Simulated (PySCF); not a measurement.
# Run report: C2H6OSi, geometry relaxation

System: C2H6OSi.
Method: PBE0-D3(BJ)/def2-SVPD geometry optimisation, gas phase (PySCF 2.14.0).

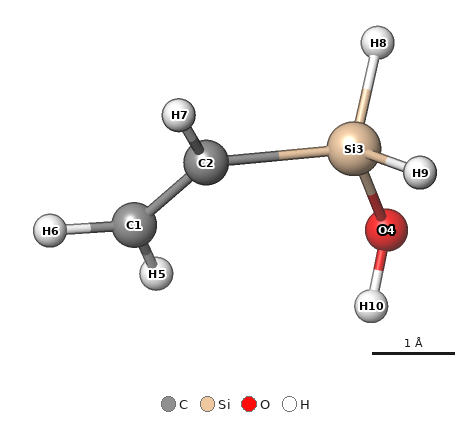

*The input geometry (ball-and-stick view, seen at a tilt; atoms are numbered from 1 in the order of the input).*

Bond lengths as drawn: C–C 1.32 Å, C–H 1.08 Å, C–Si 1.89 Å, H–O 0.95 Å, H–Si 1.46 to 1.47 Å and O–Si 1.63 Å.

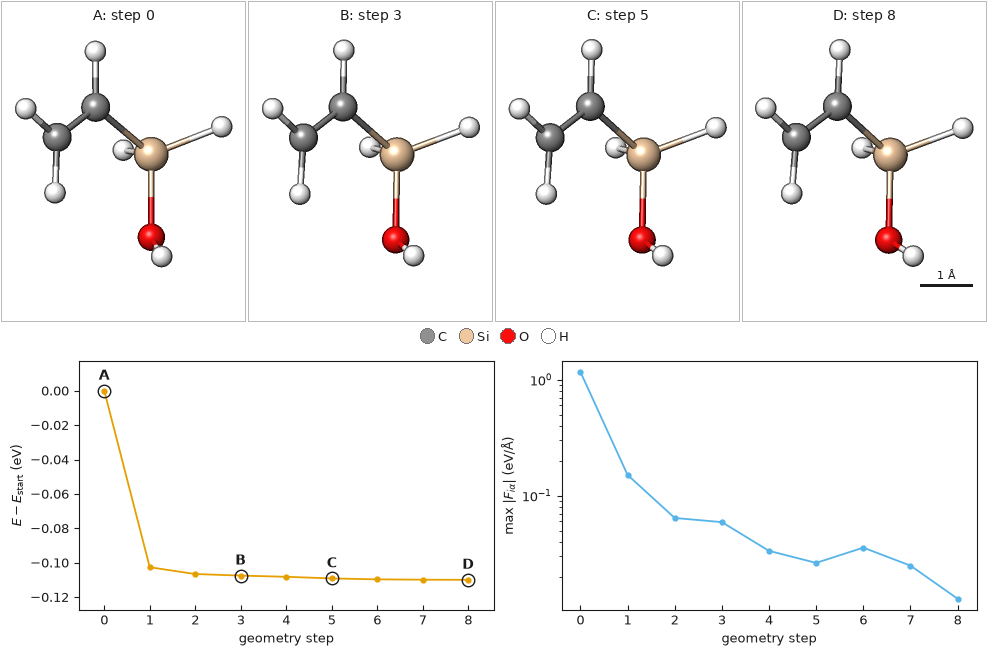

*Frames of the relaxation (ball-and-stick view, seen at a tilt) above the curves, on which the letters mark them (steps are counted from 0).*

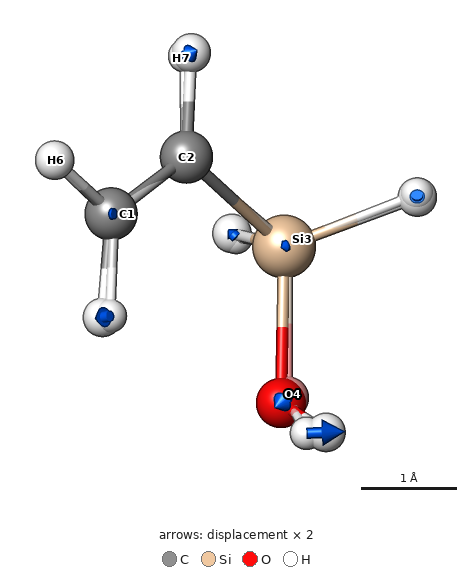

*Start (faint) and end (solid) with the displacements as blue arrows, magnified 2 times (ball-and-stick view, seen at a tilt). The two geometries are laid on each other by the best rigid fit.*

The largest move after the best rigid fit is that of H10, 0.21 Å. Largest moves by element: H 0.21 Å, O 0.12 Å, Si 0.04 Å, C 0.04 Å. Among the contacts that change: Si3–O4 1.627 → 1.678 Å, Si3–H8 1.457 → 1.489 Å, Si3–H9 1.468 → 1.496 Å, C2–Si3 1.886 → 1.866 Å. Among the angles that change: Si3–O4–H10 121.7° → 117.5°, H8–Si3–H9 113.1° → 109.3°, O4–Si3–H8 101.5° → 105.2°. Over 8 geometry steps the energy falls by 0.110 eV. Largest force component: 1.2 eV/Å at the start, 0.013 eV/Å at the end. (Atoms are counted from 1 in the order of the input.)

These pictures come from the run below.

## Input file
```
{"job": {"xc": "PBE0", "basis": "def2-SVPD", "d3": "d3bj", "grid": 2, "kind": "geom"}, "charge": 0, "multiplicity": 1}
C      1.610344     0.287950    -0.151728
C      0.719584    -0.519833     0.402568
Si    -1.143370    -0.431450     0.123977
O     -1.561016     0.838403    -0.803047
H      1.315595     1.077834    -0.825890
H      2.672259     0.204431     0.027266
H      1.080450    -1.297279     1.064707
H     -1.631535    -1.546981    -0.675608
H     -1.790375    -0.336795     1.438178
H     -1.271935     1.723719    -0.600424
```

The first line tells a small driver script what to run in PySCF; the rest is the geometry in Å.

Launch command:
```bash
OMP_NUM_THREADS=1 python <driver script> task.json out
```

## Output
```
step   0  E = -444.05601176  max force = 0.022762
step   1  E = -444.05978328  max force = 0.002939
step   2  E = -444.05992823  max force = 0.001248
step   3  E = -444.05996162  max force = 0.001149
step   4  E = -444.05998765  max force = 0.000650
step   5  E = -444.06002216  max force = 0.000511
step   6  E = -444.06004213  max force = 0.000692
step   7  E = -444.06004936  max force = 0.000485
step   8  E = -444.06005222  max force = 0.000251
optimisation converged
```

## Trajectory as extended XYZ (Å, eV, eV/Å), 9 frames, from step=0 to step=8
```
10
Properties=species:S:1:pos:R:3:forces:R:3 step=0 energy=-12083.37955
C     1.6103    0.2879   -0.1517    0.1594   0.2532  -0.1807
C     0.7196   -0.5198    0.4026   -0.9730  -0.3188   0.0461
Si   -1.1434   -0.4315    0.1240    1.0941  -0.4931   0.5531
O    -1.5610    0.8384   -0.8031   -0.3850   1.1705  -1.0123
H     1.3156    1.0778   -0.8259   -0.1661   0.4022  -0.3699
H     2.6723    0.2044    0.0273    0.4749  -0.0782   0.1383
H     1.0804   -1.2973    1.0647    0.2035  -0.3693   0.3395
H    -1.6315   -1.5470   -0.6756   -0.1914  -0.6815  -0.1103
H    -1.7904   -0.3368    1.4382   -0.2618  -0.1396   0.4878
H    -1.2719    1.7237   -0.6004    0.0453   0.2547   0.1083
10
Properties=species:S:1:pos:R:3:forces:R:3 step=1 energy=-12083.48218
C     1.6196    0.2605   -0.2266    0.0173   0.0147  -0.0419
C     0.7280   -0.5448    0.3619    0.0052   0.0205   0.0782
Si   -1.1198   -0.4123    0.1280   -0.0109  -0.0505   0.0260
O    -1.5300    0.9241   -0.8033    0.0271  -0.1511  -0.0083
H     1.3125    1.0501   -0.9200   -0.0133  -0.0073   0.0157
H     2.6959    0.1642   -0.0540   -0.0233  -0.0073  -0.0066
H     1.1075   -1.3205    1.0413   -0.0213   0.0194  -0.0223
H    -1.6400   -1.6114   -0.5903   -0.0184   0.0942  -0.0719
H    -1.7848   -0.3649    1.4698    0.0466   0.0595  -0.0157
H    -1.2834    1.7936   -0.4831   -0.0091   0.0080   0.0467
10
Properties=species:S:1:pos:R:3:forces:R:3 step=2 energy=-12083.48612
C     1.6088    0.2615   -0.2271    0.0139  -0.0106  -0.0142
C     0.7319   -0.5504    0.3744   -0.0147   0.0161   0.0205
Si   -1.1129   -0.4179    0.1303   -0.0388  -0.0642   0.0372
O    -1.5111    0.9157   -0.8047    0.0277  -0.0110  -0.0341
H     1.2793    1.0448   -0.9167    0.0114  -0.0008  -0.0039
H     2.6878    0.1769   -0.0699   -0.0016   0.0033   0.0042
H     1.1155   -1.3235    1.0528    0.0144   0.0139  -0.0144
H    -1.6440   -1.5972   -0.6084   -0.0057   0.0247  -0.0292
H    -1.7810   -0.3543    1.4678    0.0167   0.0210   0.0095
H    -1.2689    1.7833   -0.4748   -0.0234   0.0076   0.0243
10
Properties=species:S:1:pos:R:3:forces:R:3 step=3 energy=-12083.48703
C     1.6142    0.2612   -0.2312   -0.0101  -0.0068  -0.0109
C     0.7323   -0.5429    0.3743    0.0000  -0.0148  -0.0092
Si   -1.1144   -0.4227    0.1327   -0.0027  -0.0063  -0.0004
O    -1.5167    0.9092   -0.8014    0.0206   0.0591  -0.0355
H     1.2957    1.0412   -0.9293   -0.0158   0.0020   0.0022
H     2.6915    0.1722   -0.0666    0.0079  -0.0008   0.0029
H     1.1190   -1.3124    1.0538    0.0121  -0.0043   0.0222
H    -1.6476   -1.5913   -0.6198    0.0057  -0.0164   0.0077
H    -1.7779   -0.3531    1.4717    0.0087  -0.0105   0.0132
H    -1.2907    1.7772   -0.4604   -0.0264  -0.0011   0.0079
10
Properties=species:S:1:pos:R:3:forces:R:3 step=4 energy=-12083.48774
C     1.6113    0.2591   -0.2343   -0.0007  -0.0006  -0.0035
C     0.7344   -0.5451    0.3780   -0.0043  -0.0161  -0.0183
Si   -1.1118   -0.4232    0.1319   -0.0010   0.0005   0.0054
O    -1.5107    0.9119   -0.8011    0.0258   0.0334  -0.0185
H     1.2841    1.0335   -0.9348   -0.0014   0.0040   0.0003
H     2.6896    0.1775   -0.0719    0.0025  -0.0011  -0.0023
H     1.1240   -1.3105    1.0609    0.0037   0.0063   0.0140
H    -1.6430   -1.5899   -0.6252    0.0004  -0.0119   0.0119
H    -1.7752   -0.3543    1.4712   -0.0008  -0.0114   0.0030
H    -1.2972    1.7795   -0.4512   -0.0242  -0.0031   0.0079
10
Properties=species:S:1:pos:R:3:forces:R:3 step=5 energy=-12083.48868
C     1.6105    0.2559   -0.2432    0.0087   0.0025   0.0064
C     0.7387   -0.5446    0.3814    0.0002  -0.0011  -0.0218
Si   -1.1073   -0.4243    0.1310    0.0059   0.0240   0.0035
O    -1.5044    0.9163   -0.7983    0.0263  -0.0182   0.0095
H     1.2762    1.0221   -0.9494    0.0054  -0.0017  -0.0022
H     2.6898    0.1806   -0.0833   -0.0027   0.0017  -0.0039
H     1.1326   -1.2993    1.0742   -0.0087   0.0079  -0.0029
H    -1.6323   -1.5899   -0.6324   -0.0072  -0.0040   0.0115
H    -1.7713   -0.3611    1.4706   -0.0118  -0.0083  -0.0077
H    -1.3271    1.7831   -0.4269   -0.0161  -0.0028   0.0077
10
Properties=species:S:1:pos:R:3:forces:R:3 step=6 energy=-12083.48922
C     1.6139    0.2540   -0.2527   -0.0088   0.0062   0.0008
C     0.7438   -0.5407    0.3817    0.0139   0.0002  -0.0061
Si   -1.1025   -0.4250    0.1315    0.0077   0.0294  -0.0078
O    -1.5018    0.9189   -0.7932    0.0195  -0.0356   0.0212
H     1.2749    1.0109   -0.9666    0.0142   0.0043  -0.0027
H     2.6937    0.1828   -0.0936   -0.0068   0.0002  -0.0042
H     1.1400   -1.2858    1.0836   -0.0129   0.0017  -0.0053
H    -1.6218   -1.5902   -0.6365   -0.0085  -0.0022   0.0085
H    -1.7694   -0.3698    1.4700   -0.0099  -0.0032  -0.0082
H    -1.3653    1.7837   -0.4006   -0.0085  -0.0010   0.0039
10
Properties=species:S:1:pos:R:3:forces:R:3 step=7 energy=-12083.48942
C     1.6154    0.2551   -0.2605    0.0194  -0.0046   0.0125
C     0.7480   -0.5373    0.3806   -0.0040   0.0181  -0.0097
Si   -1.0985   -0.4261    0.1331   -0.0012   0.0136  -0.0086
O    -1.5013    0.9184   -0.7886    0.0093  -0.0249   0.0158
H     1.2793    1.0098   -0.9781   -0.0108  -0.0063   0.0036
H     2.6951    0.1835   -0.1020    0.0033   0.0027  -0.0029
H     1.1456   -1.2771    1.0871   -0.0035   0.0002  -0.0122
H    -1.6150   -1.5925   -0.6353   -0.0046  -0.0009   0.0040
H    -1.7681   -0.3763    1.4704   -0.0042   0.0022  -0.0025
H    -1.3950    1.7814   -0.3830   -0.0036   0.0000   0.0000
10
Properties=species:S:1:pos:R:3:forces:R:3 step=8 energy=-12083.48950
C     1.6187    0.2570   -0.2627   -0.0129   0.0055  -0.0016
C     0.7502   -0.5344    0.3780    0.0075   0.0001   0.0106
Si   -1.0969   -0.4269    0.1344   -0.0011   0.0021  -0.0072
O    -1.5037    0.9159   -0.7866    0.0020  -0.0047   0.0032
H     1.2794    1.0114   -0.9788    0.0044   0.0021  -0.0030
H     2.6988    0.1850   -0.1065   -0.0024   0.0010   0.0004
H     1.1477   -1.2748    1.0837    0.0004  -0.0093  -0.0052
H    -1.6134   -1.5952   -0.6312    0.0013  -0.0009   0.0018
H    -1.7668   -0.3782    1.4716    0.0033   0.0039   0.0024
H    -1.4084    1.7788   -0.3783   -0.0024   0.0001  -0.0016
```

## Key numbers

```csv
quantity,value
outcome,converged
total energy,−444.060052 hartree
dipole moment,1.63 D
point group,C1
hardware,"1 CPU thread, shared host"
wall time,59 s
peak memory,0.55 GiB
```

Hardware used: one thread of Arm Neoverse V1. The machine was shared with other jobs.
